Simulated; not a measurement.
A series of calculations on C$_{2}$H$_{9}$NSSi

**1. Relaxation**

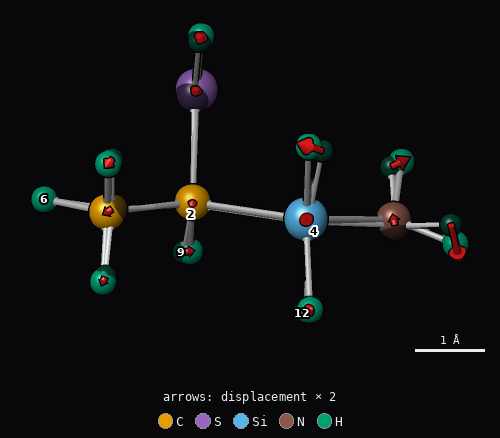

This is a relaxation of C2H9NSSi. The starting structure is drawn faded, the final one solid; red arrows show the displacements, magnified 2 times. The two geometries are superimposed by the best rigid fit.

The picture is a ball-and-stick view, seen at a tilt.

The run was meant to prepare an end point of a later path (hydrogen shift) calculation, from a guessed geometry; whether the relaxed structure still is that end point isn't judged here.

Level of theory: RKS BLYP/6-31G* in the program. (no spin polarisation; force threshold 0.02 eV/Å; at most 50 steps)

**Atoms of which element are displaced furthest, and by how much?**

Hydrogen: up to 0.41 Å, against 0.13 Å for silicon.

**What did the optimiser do to the structure, and how much energy did it gain?**

Over 8 accepted moves (9 points after the start) the energy falls by 0.684 eV. The largest force component goes from 3.2 to 0.014 eV/Å. The line search rejected the trial step at point 3 of the run, counted from 0. The largest move after the best rigid fit is that of an H atom, 0.41 Å. By element the largest moves are H 0.41 Å, Si 0.13 Å, S 0.10 Å, N 0.10 Å, C 0.09 Å. Among the contacts that change: N–Si 1.647 → 1.748 Å, C–S 1.817 → 1.887 Å, C–H 1.170 → 1.103 Å, C–C 1.500 → 1.542 Å. Bond angles that change, for instance: Si–N–H 105.8° → 117.1°, Si–N–H 107.4° → 118.1°, N–Si–H 110.4° → 117.6°.

**2. Relaxation**

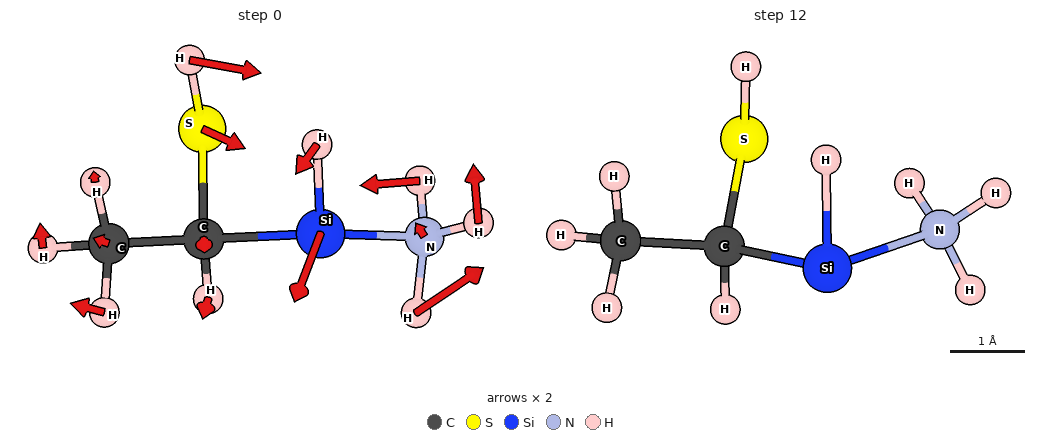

The structure of C2H9NSSi before (left) and after (right) a relaxation, at one scale. The red arrows give the displacements, 2 times their true length.

The picture is a ball-and-stick view, seen at a tilt.

The run was meant to prepare an end point of a later path (hydrogen shift) calculation, from a guessed geometry; whether the relaxed structure still is that end point isn't judged here.

These are results of RKS BLYP/6-31G*, not measurements.

The input:
```yaml
crystal:
  periodic: [false, false, false]
  atoms:
    - { symbol: C, position_ang: [-1.7604, 0.2347, 0.6741] }
    - { symbol: C, position_ang: [-0.5263, 0.6214, -0.0867] }
    - { symbol: S, position_ang: [0.4372, 1.7867, 0.9217] }
    - { symbol: Si, position_ang: [0.6322, -0.8292, -0.5377] }
    - { symbol: "N", position_ang: [1.9259, -0.4128, -1.4687] }
    - { symbol: H, position_ang: [-2.3973, 1.1953, 0.8747] }
    - { symbol: H, position_ang: [-1.5864, -0.2312, 1.6157] }
    - { symbol: H, position_ang: [-2.403, -0.3668, 0.0541] }
    - { symbol: H, position_ang: [-0.7839, 1.172, -0.9645] }
    - { symbol: H, position_ang: [0.6133, 0.9883, 2.0294] }
    - { symbol: H, position_ang: [1.0822, -1.492, 0.7033] }
    - { symbol: H, position_ang: [1.30047, -0.40855, -2.29962] }
    - { symbol: H, position_ang: [2.3993, 0.336, -0.9656] }
    - { symbol: H, position_ang: [2.5196, -1.1946, -1.5138] }
basis:
  gaussian: { orbitals: "6-31G*" }
hamiltonian:
  xc: blyp
relax:
  f_tol: 0.02
  max_steps: 50
output:
  orbitals: {}
```

Run as
```bash
dft run input.yaml --threads 2 --pin off --max-ram 3072MiB --backend cpu --events-out ev --progress --plain --runs-dir out
```

Describe what moved and what it gained.

The largest moves after the best rigid fit, 0.67 Å, are those of Si4 and H12. Largest moves by element: H 0.67 Å, Si 0.67 Å, S 0.33 Å, C 0.15 Å, N 0.12 Å. Among the contacts that change: Si4–H12 1.931 → 2.636 Å, Si4–N5 1.647 → 2.070 Å, S3–Si4 3.002 → 3.327 Å, C2–S3 1.817 → 1.905 Å. Bond angles that change, for instance: H12–N5–H13 132.1° → 108.6°, Si4–N5–H12 88.9° → 112.2°, C2–Si4–N5 114.7° → 92.2°. Over 11 accepted moves (12 points after the start) the energy falls by 73.9 kcal/mol. The largest force component goes from 8.4 to 0.011 eV/Å. The line search rejected the trial step at point 7 of the run, counted from 0.

**3. Path**

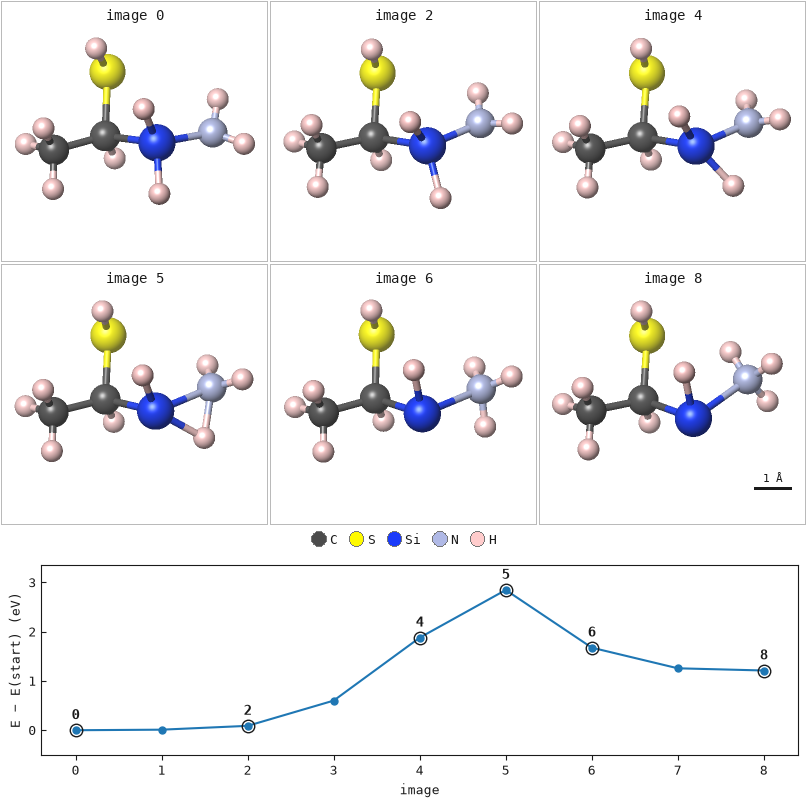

A nudged-elastic-band calculation for C2H9NSSi. Images are numbered from 0 (start) to 8 (end). The picture is a ball-and-stick view, seen at a tilt.

These are results of an electronic-structure code, RKS BLYP/6-31G*, not measurements. Run with 7 movable images; climbing image; force threshold 0.05 eV/Å; iteration limit 60; starting path through a guess of the saddle point.

Q: What happens along the path, and what is the barrier?

A: A hydrogen atom shifts from one atom to another. Breaking: H–Si (1.50 → 2.64 Å). Forming: H–N (2.60 → 1.03 Å). The energy climbs by 2.85 eV to image 5 and then falls by 1.63 eV, so the end point sits at +1.21 eV. The band is converged.

Wall time of the runs: BLYP/6-31G* relaxation (2 runs, 14 atoms), 20 to 26 s each; BLYP/6-31G* vibrational analysis, 83 s; BLYP/6-31G* path search (14 atoms), 1.9 min. They ran on 2 threads of Intel Xeon Platinum 8488C (Sapphire Rapids). This isn't a like-for-like benchmark. The hosts were shared, so the times are rough. The program was a development build.
